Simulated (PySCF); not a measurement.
```xyz
10

C     1.5310    0.0187    0.0932
C     0.5694   -0.9037    0.0625
C    -0.8747   -0.6100   -0.2155
O    -1.1330    0.7009   -0.6226
H     1.2974    1.0744   -0.0731
H     2.5711   -0.2452    0.2979
H     0.8118   -1.9570    0.2506
H    -1.4595   -0.7757    0.7071
H    -1.2576   -1.3565   -0.9436
H    -0.6409    0.8534   -1.4372
```

Geometry: PBE0-D3(BJ)/def2-SVP.

Method: PySCF, PBE0/pcSseg-1, SCF density, in a chloroform solvent model, non-relativistic.

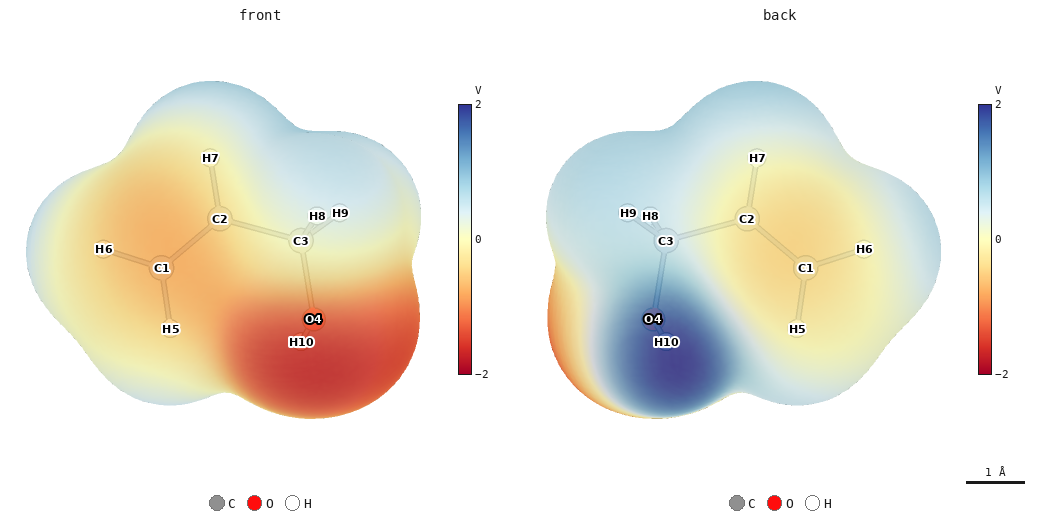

C₃H₆O (SMILES C=CCO). The electrostatic potential painted on the density surface at 0.001 e/bohr³, seen from the front and from behind; the colour scale runs from red (negative) to blue (positive).

Which sites attract a positive test charge, and which a negative one?

A positive charge is drawn to the negative regions and a negative charge to the positive ones. The most negative region (about −1.6 V) lies over O4, the most positive (about +1.9 V) over H10. O4 is a likely acceptor of a hydrogen bond.

How polar is the molecule by this calculation?

Its dipole moment is 1.78 D.

Cost: the PBE0/pcSseg-1 NMR shielding run behind this (10 atoms in its input) took 7.5 s on one thread of Arm Neoverse V1, with a peak memory of 0.49 GiB. The host was shared with other jobs.
